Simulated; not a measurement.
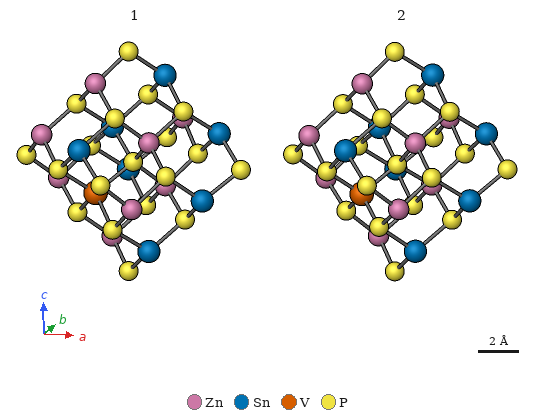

Two geometries of a defect cell of composition Zn$_{16}$Sn$_{15}$VP$_{32}$ (cell charge −1), drawn at one scale. One is the start of a relaxation, the other its converged end. The picture is a ball-and-stick view of the atoms within 5.8 Å of the atom that moves most (axes of the cell of the calculation (origin shifted)), seen slightly off an axis.

Computed with an electronic-structure code, DFT, PBEsol, PAW, plane waves. Set-up: plane-wave cutoff 420 eV; k-point mesh 1 × 1 × 1; mesh shifted by (0.25, 0.25, 0.25); collinear spin; atoms relaxed in a fixed cell; force threshold 0.03 eV/Å; at most 80 steps.

**Which of the two is the end point?**

Structure 2 is the relaxed one. Over 4 geometry steps the energy falls by 0.838 eV per cell of the calculation. The largest force component goes from 0.95 to 0.0044 eV/Å. The atom that moves furthest is a P atom (0.21 Å along [−1 −1 −1]). Largest moves by element: P 0.21 Å, Sn 0.10 Å, Zn 0.08 Å, V 0.07 Å. The cell stays as it was. Near-neighbour distances that change, for instance: P–V 2.547 → 2.349 Å, P–V 2.511 → 2.345 Å, P–V 2.492 → 2.351 Å, P–Zn 2.311 → 2.382 Å. Bond angles that change, for instance: P–Zn–P 105.7° → 112.2°, Zn–P–Zn 115.7° → 109.8°, P–Zn–P 110.7° → 116.1°. Cost: 8.6 s on 1 × NVIDIA GB200 with 8 threads of Arm Neoverse-V2, peak memory 2.2 GiB.

Limits of the set-up: the cell is charged, on a uniform background, and energies carry no finite-size correction.
